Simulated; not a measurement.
## Nb2NF2 MXene monolayer in a perpendicular field

What dipole does a perpendicular field induce in the Nb2NF2 MXene monolayer? A positive field points along +c.

Main program and level: unnamed code; plane-wave DFT, PBE-D3(BJ), built-in PAW (set soft_1); PAW set soft_1.

### Step 1. Set-up

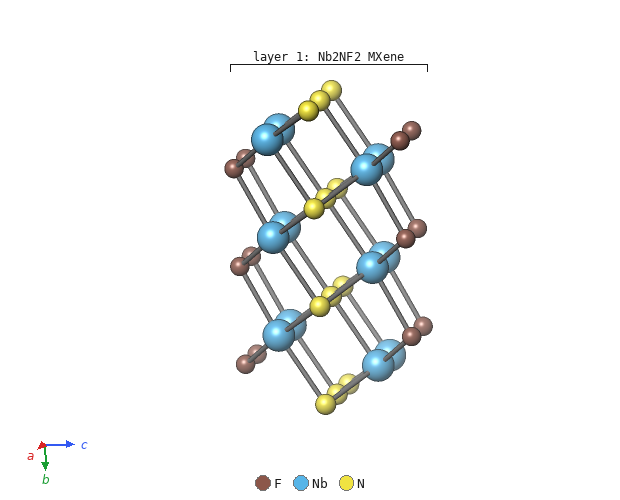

The cell as given, from the side, with the c axis across the page (fluorine brown, niobium blue, nitrogen yellow). 2×3×1 cells are drawn. Some periodic images of atoms are drawn too.

The cell holds 5 atoms: 2 F, 2 Nb and 1 N. Cell: a = 3.079 Å, b = 3.079 Å, c = 39.956 Å, α = 90.0°, β = 90.0°, γ = 120.0°. Vacuum lies along c.

### Step 2. Relaxation

The starting cell is a guess, so the in-plane lattice and the atoms are relaxed first, with the slab cut off from its images along the normal.

input.yaml

```yaml
crystal:
  lattice:
    - [3.079076, 0.0, 0.0]
    - [-1.539538, 2.6665580362, 0.0]
    - [0.0, 0.0, 39.9555570675]
  atoms:
    - { symbol: F, position: [0.3333333333, 0.6666666667, 0.4442435872] }
    - { symbol: Nb, position: [0.6666666667, 0.3333333333, 0.4695931819], spin: 1.0 }
    - { symbol: "N", position: [0.0, 0.0, 0.5] }
    - { symbol: Nb, position: [0.3333333333, 0.6666666667, 0.5304068181], spin: 1.0 }
    - { symbol: F, position: [0.6666666667, 0.3333333333, 0.5557564128] }
  periodic: [true, true, false]
magnetization:
  spin_polarized: true
kpoints:
  mp_grid: { grid: [12, 12, 1] }
hamiltonian:
  xc: pbe
  dispersion: d3bj
  pseudopotentials: { kind: paw, paw: { folder: soft_1 } }
scf:
  occupations: { method: fermi_dirac, width: 0.05 }
  convergence: { dr2_threshold: 1.0e-09 }
relax:
  f_tol: 0.004
  max_steps: 90
  cell: {}
output:
  write_potential: true
  write_density: true
  volumetric_format: npy
```

The run is started by

```sh
$ dft run input.yaml --threads 2 --pin off --max-ram 3072MiB --backend cpu --events-out ev --progress --plain --runs-dir out
```

Numbers of over 12 decimals in the logs are rounded to 6 here.

The program printed:

```text
Warning: relax.cell: scf.convergence.dr2_threshold = 1e-9 eV is looser than the 2.39276660776e-10 eV advised for a relaxation that steers and ends on the stress (1e-10 eV for each atom of the cell: 5, times the square of relax.cell.stress_2d_tol = 0.05 N/m over 14.5 Å (the atoms' height at the walk's start and 5 Å past either face), 3.459e-2 GPa, over a crystal's default 0.05). What an SCF threshold leaves in a stress goes as its square root, and in the free energy as the threshold itself, and one threshold admits the most on a small cell: [figures from the program's tests cut] Set scf.convergence.dr2_threshold to 2.39276660776e-10 eV or tighter. [rest of the remark cut]
Engine: dft, aarch64-unknown-linux-gnu
Pseudopotentials: kind: paw
Pseudopotential: F, paw, valence charge 7, recommended cutoff 420 eV (normal), soft_1/F.paw
Pseudopotential: Nb, paw, valence charge 13, recommended cutoff 420 eV (normal), soft_1/Nb.paw
Pseudopotential: N, paw, valence charge 5, recommended cutoff 420 eV (normal), soft_1/N.paw
Functional definition: PBE
  parameter kappa = 0.804
  parameter beta = 0.066725
  exchange = pbe_x(kappa = kappa, mu = beta*pi^2/3)
  correlation = pbe_c(beta = beta)
Crystal: 5 atoms, lattice volume = 328.056 Å³
Basis set: ecut = 420 eV, 6373 PW (Γ), exchange–correlation on 48×48×540 points (8 copies of the dense FFT grid, shifted against one another)
Bands: 29, of which v1, the nominal top of the filled ones, is band 23 counted from 1 (22 counted from 0)
Symmetry: 12 space group operations
Space group: P-3m1 (ITA 164), of the structure as read, at distance tolerance 6.9e-5 Å
Magnetic group: BNS 164.85 (UNI 1315), of the structure as read, at distance tolerance 6.9e-5 Å
k-points: 19 of 144
Non-local potential: F, projectors of the file, l = 0: 2, l = 1: 2, l = 2: 1
Non-local potential: Nb, projectors of the file, l = 0: 3, l = 1: 2, l = 2: 2, l = 3: 1
Non-local potential: N, projectors of the file, l = 0: 2, l = 1: 2, l = 2: 1
PAW form: soft (Blöchl's): semilocal exchange-correlation on the pseudo side does not see the compensation charge
PAW one-centre angular grid: F, 110 points (default); XC on 64 Gauss nodes
PAW one-centre angular grid: Nb, 590 points (default); XC on 64 Gauss nodes
PAW one-centre angular grid: N, 110 points (default); XC on 64 Gauss nodes
Initial density: superposition of atomic densities (neutral atoms: chi_scale 0, normalization atom)
Starting moments: Σ|m| = 2 μB on 2 of 5 sites
Initial wavefunctions: pseudopotential atomic-orbital guess
Functional: x = pbe(κ = 0.804, μ = 0.219515), c = pbe(β = 0.066725)
SCF iter   1: F=—  HF=-11112.655178 eV  |F-HF|=—  |Δ(HF+E_count)|=         —  Δρ=3.68e-2 (↑3.68e-2 ↓3.30e-2)  dr2=2.34e1  dr2_m=8.92e-2  M=1.055 μB ∫|m|=1.067 μB  β_m=0.30  ethr=3.10e-3  ⟨swp⟩=15.1  Hψ=8870  notcnv=0
Mixer restart at iter 1: flushing history
preconditioner: auto → LDOS  [metal: Δε(μ)=0.040 eV  Ē_g=11.268 eV  σ=0.050 eV  W_gap=0.19  n_scr=24 (ndim 8)  ℏωp=10.3 eV  f_vac=0.804  D(μ)=3.43/eV (n_scr^D=16)]
spin=Collinear: LDOS preconditioning applied to the charge; magnetization (m = ρ↑ − ρ↓) channel mixes plain (no charge-response kernel on spin).
SCF iter   2: F=—  HF=-11109.702880 eV  |F-HF|=—  |Δ(HF+E_count)|=    2.95e0  Δρ=2.60e-2 (↑2.60e-2 ↓2.33e-2)  dr2=1.24e1  dr2_m=4.70e-2  M=1.024 μB ∫|m|=1.031 μB  β_m=0.58  ethr=3.10e-3  ⟨swp⟩=3.9  Hψ=2682  notcnv=0  defer=18
SCF iter   3: F=—  HF=-11107.135105 eV  |F-HF|=—  |Δ(HF+E_count)|=    2.57e0  Δρ=5.25e-3 (↑5.25e-3 ↓5.23e-3)  dr2=4.15e-1  dr2_m=4.83e-3  M=0.869 μB ∫|m|=0.872 μB  β_m=0.63  ethr=3.10e-3  ⟨swp⟩=5.6  Hψ=3458  notcnv=0  defer=18
SCF iter   4: F=—  HF=-11107.133720 eV  |F-HF|=—  |Δ(HF+E_count)|=   1.38e-3  Δρ=1.94e-3 (↑1.77e-3 ↓1.94e-3)  dr2=2.73e-2  dr2_m=1.46e-3  M=0.809 μB ∫|m|=0.812 μB  β_m=0.72  ethr=9.21e-4  ⟨swp⟩=3.9  Hψ=2452  notcnv=0  defer=10
SCF iter   5: F=—  HF=-11107.147701 eV  |F-HF|=—  |Δ(HF+E_count)|=         —  Δρ=1.03e-3 (↑9.84e-4 ↓1.03e-3)  dr2=5.33e-3  dr2_m=2.52e-3  M=0.666 μB ∫|m|=0.670 μB  β_m=0.72  ethr=6.06e-5  ⟨swp⟩=5.1  Hψ=3179  notcnv=0  defer=8
SCF iter   6: F=—  HF=-11107.147780 eV  |F-HF|=—  |Δ(HF+E_count)|=   7.89e-5  Δρ=5.34e-4 (↑4.29e-4 ↓5.34e-4)  dr2=4.07e-4  dr2_m=6.15e-4  M=0.631 μB ∫|m|=0.634 μB  β_m=0.86  ethr=1.19e-5  ⟨swp⟩=3.9  Hψ=2368  notcnv=0  defer=6
SCF iter   7: F=—  HF=-11107.148501 eV  |F-HF|=—  |Δ(HF+E_count)|=   7.21e-4  Δρ=2.01e-4 (↑2.01e-4 ↓1.85e-4)  dr2=1.41e-4  dr2_m=8.99e-5  M=0.585 μB ∫|m|=0.588 μB  β_m=0.84  ethr=9.04e-7  ⟨swp⟩=4.1  Hψ=2994  notcnv=0  defer=5
SCF iter   8: F=—  HF=-11107.148555 eV  |F-HF|=—  |Δ(HF+E_count)|=   5.38e-5  Δρ=8.27e-5 (↑8.27e-5 ↓7.86e-5)  dr2=5.92e-6  dr2_m=1.79e-5  M=0.563 μB ∫|m|=0.566 μB  β_m=0.92  ethr=3.14e-7  ⟨swp⟩=3.2  Hψ=2530  notcnv=0  defer=5
SCF iter   9: F=—  HF=-11107.148535 eV  |F-HF|=—  |Δ(HF+E_count)|=   1.96e-5  Δρ=2.91e-5 (↑2.29e-5 ↓2.91e-5)  dr2=2.02e-6  dr2_m=1.45e-6  M=0.543 μB ∫|m|=0.546 μB  β_m=0.96  ethr=1.32e-8  ⟨swp⟩=5.4  Hψ=3438  notcnv=0  defer=5
SCF iter  10: F=—  HF=-11107.148540 eV  |F-HF|=—  |Δ(HF+E_count)|=   4.51e-6  Δρ=1.11e-5 (↑1.11e-5 ↓8.82e-6)  dr2=3.08e-7  dr2_m=2.09e-7  M=0.538 μB ∫|m|=0.540 μB  β_m=0.98  ethr=4.48e-9  ⟨swp⟩=3.7  Hψ=2547  notcnv=0  defer=5
SCF iter  11: F=—  HF=-11107.148541 eV  |F-HF|=—  |Δ(HF+E_count)|=   7.39e-7  Δρ=3.99e-6 (↑3.99e-6 ↓3.17e-6)  dr2=8.73e-8  dr2_m=1.72e-8  M=0.538 μB ∫|m|=0.541 μB  β_m=0.96  ethr=6.84e-10  ⟨swp⟩=3.8  Hψ=2815  notcnv=0  defer=5
SCF iter  12: F=—  HF=-11107.148541 eV  |F-HF|=—  |Δ(HF+E_count)|=   2.96e-7  Δρ=1.27e-6 (↑1.20e-6 ↓1.27e-6)  dr2=1.53e-8  dr2_m=1.58e-9  M=0.538 μB ∫|m|=0.540 μB  β_m=0.89  ethr=1.94e-10  ⟨swp⟩=3.3  Hψ=2389  notcnv=0  defer=5
SCF iter  13: F=—  HF=-11107.148541 eV  |F-HF|=—  |Δ(HF+E_count)|=   3.78e-8  Δρ=6.33e-7 (↑6.33e-7 ↓4.34e-7)  dr2=1.17e-9  dr2_m=4.57e-10  M=0.538 μB ∫|m|=0.540 μB  β_m=0.90  ethr=3.39e-11  ⟨swp⟩=3.8  Hψ=2682  notcnv=0  defer=5
SCF iter  14: F=-11107.148541 eV  HF=-11107.148541 eV  |F-HF|=6.58e-10  |Δ(HF+E_count)|=   3.95e-9  Δρ=1.13e-7 (↑1.13e-7 ↓1.00e-7)  dr2=5.16e-11  dr2_m=2.30e-11  M=0.538 μB ∫|m|=0.540 μB  ethr=2.22e-12  ⟨swp⟩=9.3  Hψ=9556  notcnv=0
SCF 1 converged in 14 iterations: F = -11107.148541 eV  dr2 = 5.16e-11
  greatest PAW one-centre occupation: 0.998 electrons in one spin orbital (limit 2), on the Nb atom at site 3 (counted from 0), in its partial waves of l = 0
[...]
relax step   8: F+E_penalty+E_count = -11109.72290661 eV  Δ(F+E_penalty+E_count) = +2.039e-5 eV  max|allowed force component| = 4.713e-4 eV/Å  Δτ_max = 0.0003 Å  P = +0.021 N/m  Ω = 363.798 Å³  energy of the carried Pulay correction = -1.097e-2 eV  fix = [c, alpha, beta]  reactions: c +0.000 N/m  (6 SCF iters, accepted)
relax step   9: F+E_penalty+E_count = -11109.75112080 eV  Δ(F+E_penalty+E_count) = -2.821e-2 eV  max|allowed force component| = 3.239e-3 eV/Å  Δτ_max = 0.0000 Å  P = +0.719 N/m  Ω = 363.798 Å³  fix = [c, alpha, beta]  reactions: c +0.000 N/m  stress off target by 7.19e-1 N/m on what of the cell is left free  SCF on the basis re-selected at this cell (its energy is not comparable with the rows above)  (7 SCF iters)
relax step  10: F+E_penalty+E_count = -11109.75161673 eV  Δ(F+E_penalty+E_count) = -4.959e-4 eV  max|allowed force component| = 7.690e-3 eV/Å  Δτ_max = 0.0068 Å  P = +0.069 N/m  Ω = 365.770 Å³  energy of the carried Pulay correction = -6.507e-4 eV  fix = [c, alpha, beta]  reactions: c +0.000 N/m  (8 SCF iters, accepted)
relax step  11: F+E_penalty+E_count = -11109.75158125 eV  Δ(F+E_penalty+E_count) = +3.548e-5 eV  max|allowed force component| = 4.588e-3 eV/Å  Δτ_max = 0.0006 Å  P = -0.014 N/m  Ω = 365.898 Å³  energy of the carried Pulay correction = -6.940e-4 eV  fix = [c, alpha, beta]  reactions: c -0.000 N/m  (6 SCF iters, accepted)
relax step  12: F+E_penalty+E_count = -11109.75158364 eV  Δ(F+E_penalty+E_count) = -2.391e-6 eV  max|allowed force component| = 5.973e-5 eV/Å  Δτ_max = 0.0003 Å  P = +0.000 N/m  Ω = 365.895 Å³  energy of the carried Pulay correction = -6.929e-4 eV  fix = [c, alpha, beta]  reactions: c +0.000 N/m  (5 SCF iters, accepted)
iter 1 solved again at ethr=6.05e-8 eV; its pass at ethr=3.10e-3 eV (dr2=2.72e-5 eV) is discarded
SCF iter   1: F=—  HF=-11109.752118 eV  |F-HF|=—  |Δ(HF+E_count)|=         —  Δρ=1.21e-5 (↑1.20e-5 ↓1.21e-5)  dr2=1.85e-7  dr2_m=5.11e-12  M=0.000 μB ∫|m|=0.000 μB  β_m=0.65  ethr=6.05e-8  ⟨swp⟩=7.8  Hψ=14662  notcnv=0
preconditioner: auto → LDOS  [metal: Δε(μ)=0.143 eV  Ē_g=8.844 eV  σ=0.050 eV  W_gap=0.45  n_scr=20 (ndim 8)  ℏωp=9.7 eV  f_vac=0.818  D(μ)=1.58/eV (n_scr^D=10)]
spin=Collinear: LDOS preconditioning applied to the charge; magnetization (m = ρ↑ − ρ↓) channel mixes plain (no charge-response kernel on spin).
SCF iter   2: F=—  HF=-11109.752218 eV  |F-HF|=—  |Δ(HF+E_count)|=   9.92e-5  Δρ=4.04e-6 (↑4.04e-6 ↓4.04e-6)  dr2=4.42e-8  dr2_m=1.09e-12  M=0.000 μB ∫|m|=0.000 μB  β_m=0.52  ethr=4.12e-10  ⟨swp⟩=4.4  Hψ=3167  notcnv=0
SCF iter   3: F=—  HF=-11109.752263 eV  |F-HF|=—  |Δ(HF+E_count)|=   4.54e-5  Δρ=1.95e-6 (↑1.95e-6 ↓1.95e-6)  dr2=3.91e-9  dr2_m=3.69e-13  M=0.000 μB ∫|m|=0.000 μB  β_m=0.62  ethr=9.82e-11  ⟨swp⟩=3.3  Hψ=2124  notcnv=0
SCF iter   4: F=-11109.752291 eV  HF=-11109.752290 eV  |F-HF|=4.56e-7  |Δ(HF+E_count)|=   2.72e-5  Δρ=1.39e-7 (↑1.39e-7 ↓1.38e-7)  dr2=1.02e-10  dr2_m=3.40e-14  M=0.000 μB ∫|m|=0.000 μB  ethr=2.22e-12  ⟨swp⟩=15.3  Hψ=10922  notcnv=0
the starting moments were not kept: the SCF closed with an absolute magnetisation of 2.0e-7 μB, where they sum to 2 μB in size (2 sites). That is at most 0.1 of that sum. Measured as dr2_m measures the in/out step, that magnetisation stands 4.8e-15 eV from none, at or under the dr2_threshold of 1.0e-9 eV: it is no larger than a step whose dr2_m would equal this threshold.
SCF 13 converged in 4 iterations: F = -11109.752291 eV  dr2 = 1.02e-10
relax step  13: F+E_penalty+E_count = -11109.75229069 eV  Δ(F+E_penalty+E_count) = -7.071e-4 eV  max|allowed force component| = 1.380e-4 eV/Å  Δτ_max = 0.0000 Å  P = +0.007 N/m  Ω = 365.895 Å³  fix = [c, alpha, beta]  reactions: c +0.000 N/m  stress off target by 7.03e-3 N/m on what of the cell is left free  SCF on the basis re-selected at this cell (its energy is not comparable with the rows above)  (4 SCF iters)
basis re-selected at this cell: Δ(F+E_penalty+E_count) = -7.071e-4 eV, ΔP = +0.007 N/m vs the last step (what re-selecting the basis moved, of the pressure what is left beyond the Pulay correction that the steps carried, after the strain that the cell walked since its last selection, with what the two solves' SCF thresholds leave and, on support functions, any second-order correction that the steps lacked; it is no m [...]
WARN: The output density's exchange-correlation potential varies sharply where the density is thin. Do not read a vacuum level from v_tot or v_xc, or from such a field of the output density. On a cell that repeats whose density bears no net charge and no dipole along the vacuum's axis use v_es (v_loc + v_h of the components); under efield.dipole_correction with no amplitude use v_es + v_field, which holds any externa [...]
SCF converged after 4 iterations
Magnetization: 0.0000 μB (22.5000 up, 22.5000 down)
Absolute magnetization: 0.0000 μB (∫|ρ↑−ρ↓|, with the PAW one-centre terms)
Spin contamination: 0.0000 ħ² per cell (⟨S²⟩ above its minimum at these occupations)
Per-site moments (μB) at R_I (Å): [(1.1233582561469367e-8, 0.947345), (2.480111676610378e-8, 0.880882), (-2.0338988393905393e-8, 0.880882), (2.4801116735703733e-8, 0.880882), (1.123358257113944e-8, 0.947345)]
Free energy (F): -11109.752291 eV
Harris-Foulkes:  -11109.752290 eV  (|F-HF|=4.56e-7)
Internal energy: -11109.738870 eV  (E = F + TS)
E sigma→0 (E₀):  -11109.745580 eV
Entropy (-TS):   -0.013421 eV (-2.684 meV/atom)
Fermi energy:    -3.910801 eV
--- Per-component energies (eV) ---
  E_band       = -1065.085514
  E_kinetic    = 1273.819061
  E_local      = -166060.655417  (includes V_loc(G=0)·N_el)
  E_nonlocal   = 400.238108
  E_hartree    = 82198.572870
  E_xc         = -545.527510
  E_vxc        = -675.133166  (∫ρ·V_xc dr)
  E_paw        = -6702.135361  (= ΣΔE_a)
  E_vpaw       = -400.504046  (= ΣTr[D̂ρ^β])
  E_aug_tail   = 0.002423  (compensation charges beyond the density's cutoff)
  E_ewald      = 78327.100674
  E_disp       = -1.153718  (pairwise vdW)
  E_smearing   = -0.013421  (= −TS)
  E_closure    = 0.000000  (closes the sum)
  Σ components = -11109.752291   (vs F -11109.752291, Δ=0.00e0)
--- Forces (eV/Å), atoms counted from 1 ---
  atom   1  F      0.00000000     0.00000000    -0.00006280
  atom   2  Nb     0.00000000    -0.00000000     0.00013803
  atom   3  N      0.00000000     0.00000000     0.00000000
  atom   4  Nb    -0.00000000     0.00000000    -0.00013803
  atom   5  F      0.00000000    -0.00000000     0.00006280
  max |Σ_I F_I| component: 4.63e-18 eV/Å
--- 2D stress c σ (N/m, compression-positive) ---
        0.007034       0.000000       0.000000
        0.000000       0.007034       0.000000
        0.000000       0.000000       0.000000
  P = ½ c Tr σ = 0.0070 N/m
--- Band table (eV; the first three rows and the last of 38) ---
  k-point 0 ↑: bands = [... 19 lower, -9.9180, -6.1899, -6.1899, -4.0813, -3.6128, -2.7247, -2.7247, -2.3135, ... 2 higher]
  k-point 1 ↑: bands = [... 19 lower, -9.8872, -6.3268, -6.0576, -4.1326, -3.4387, -2.8339, -2.7313, -2.5461, ... 2 higher]
  k-point 2 ↑: bands = [... 19 lower, -9.8688, -6.6289, -5.6889, -4.3158, -3.3870, -2.6800, -2.5876, -2.4357, ... 2 higher]
  k-point 18 ↓: bands = [... 19 lower, -10.0320, -5.4060, -5.4060, -5.3636, -2.2439, -2.2439, -1.9627, -0.8397, ... 2 higher]
  the weakly bound empty levels are not read free of the cell's end (no_gap_told)
--- Relaxed structure (11 steps of the walk, 9 accepted, 2 SCFs on fresh bases) ---
  F+E_penalty+E_count = -11109.75229069 eV   max|allowed force component| = 1.380e-4 eV/Å   (the final SCF, on the basis selected at the relaxed cell)
  cell:  # Å, volume = 365.8945 Å³
    - [3.251802, 0, 0]
    - [-1.625901, 2.816143, 0]
    - [0, 0, 39.9555570675]
  atoms:
    - { symbol: F, position: [0.333333, 0.666667, 0.441427] }
    - { symbol: Nb, position: [0.666667, 0.333333, 0.474532] }
    - { symbol: N, position: [0, 0, 0.5] }
    - { symbol: Nb, position: [0.333333, 0.666667, 0.525468] }
    - { symbol: F, position: [0.666667, 0.333333, 0.558573] }
```

It took 3.2 min on 2 threads of Arm Neoverse V1, shared host; peak memory 0.78 GiB.

Relaxation path:

```
step  energy less that of the first step (eV)  largest force component (eV/Å)  volume (Å³)
   1                                   0.0000                          5.9733       328.06
   2                                  -2.1505                          3.3894       341.86
   3                                  -2.0659                          3.9893       352.89
   4                                  -2.5524                          0.4551       355.96
   5                                  -2.5727                          0.0690       361.25
   6                                  -2.5744                          0.0085       363.68
   7                                  -2.5743                          0.0210       363.83
   8                                  -2.5744                          0.0005       363.80
  9*                                  -2.6026                          0.0032       363.80
  10                                  -2.6031                          0.0077       365.77
  11                                  -2.6030                          0.0046       365.90
  12                                  -2.6030                          0.0001       365.89
 13*                                  -2.6038                          0.0001       365.89
```

Relaxation steps marked * repeat the geometry before them on a plane-wave basis chosen anew for their cell, so energy and pressure can jump there. Relaxation steps 3, 7 were tried and not accepted.

Forces are held to the 12 operations that the run works with; a distortion that breaks them can't arise in this run.

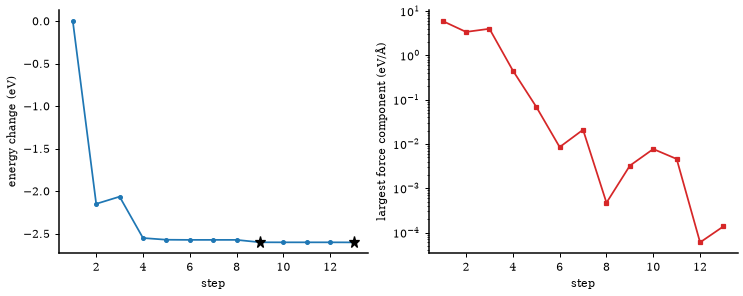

Energy and largest force along the relaxation. Stars mark steps on a basis chosen anew.

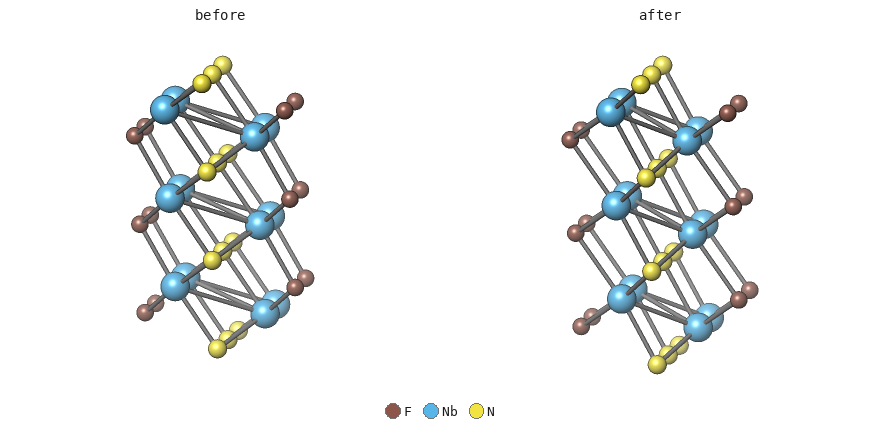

Before and after, at one scale.

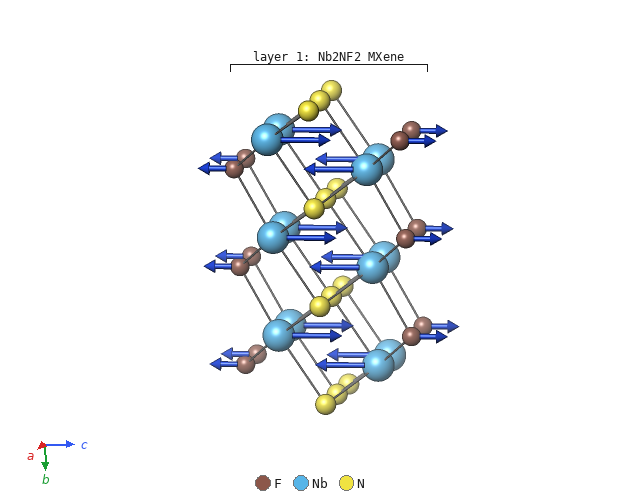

Displacements in the relaxation, exaggerated, measured against the changing cell; the longest in the cell stands for 0.20 Å. 2×3×1 cells are drawn. Some periodic images of atoms are drawn too.

```
cell as run  before  after  change
      a (Å)   3.079  3.252  +5.6 %
      b (Å)   3.079  3.252  +5.6 %
```

The atoms that moved most (Å, along periodic axes as changes of fractional coordinates times the final cell, across vacuum about the mean position):

```
atom     dx     dy      dz  length
 Nb2  0.000  0.000   0.197   0.197
 Nb4  0.000  0.000  -0.197   0.197
  F5  0.000  0.000   0.113   0.113
  F1  0.000  0.000  -0.113   0.113
```

The relaxed structure:

```xyz
5
Lattice="3.2518 0.0000 0.0000 -1.6259 2.8161 0.0000 0.0000 0.0000 39.9556" Properties=species:S:1:pos:R:3
F     0.0000    1.8774   17.6375
Nb    1.6259    0.9387   18.9602
N     0.0000    0.0000   19.9778
Nb    0.0000    1.8774   20.9954
F     1.6259    0.9387   22.3181
```

Numbers from this step:

```yaml
energy_at_zero_smearing: -11109.7456 eV
```

The lattice constant a goes from 3.079 to 3.252 Å.

[end of part 1 of 2]

[Logs are printed without paths, hosts, clocks, repeated set-up lines and the standing remarks that a program may print on its own settings, such as how far it seeks lower states.]

[Hosts, paths, dates, database ids (printed as entryN), source tags and the programs' standing remarks are cut or masked in the printed files.]

[Maps of the electrostatic potential energy from the program leave out the sawtooth potential of an applied field or a dipole correction, so their vacuum need not be flat; planar profiles and work functions include it.]
